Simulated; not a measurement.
Po³⁸⁺ (Z = 84, 46 electrons); electrons: [Kr] 4d10. The calculation used the in-house radial solver at this level: Dirac Kohn-Sham, PBEsol, spin-unpolarised, spherical densities, finite nucleus.

```
Z 84
configuration [Kr] 4d10
relativity Dirac
functional pbe_sol,pbe_sol
spin unpolarised
j_filling energy
nucleus finite rms 5.5628 fm
c 137.035999084
```

Launched within a batch that task.json describes:
```bash
python run_ks.py task.json out
```

Wanted: the number of electrons inside radius r (solid) and the radial density 4πr²ρ (dashed).

The count levels off at 46 electrons. Half of them lie within 0.172 bohr, 90 % within 0.441 bohr and 99 % within 0.629 bohr. The radial density has minima at 0.0205, 0.0852 and 0.249 bohr, where the count stands at 2.0, 11.1 and 29.0; these part the shells that the density resolves.

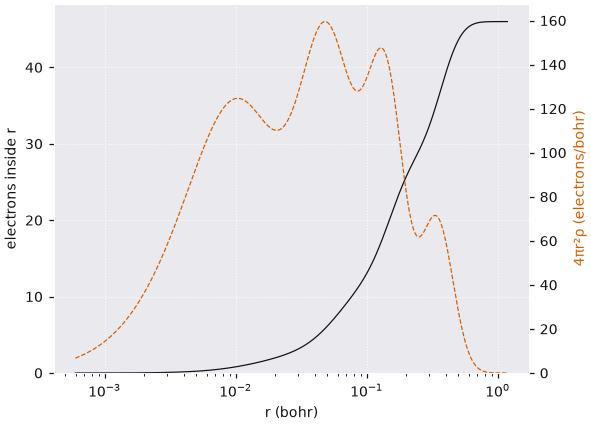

Run time: the run behind this took 5.7 s on one thread of Intel Xeon Platinum 8259CL. The host was shared, so the time is rough.
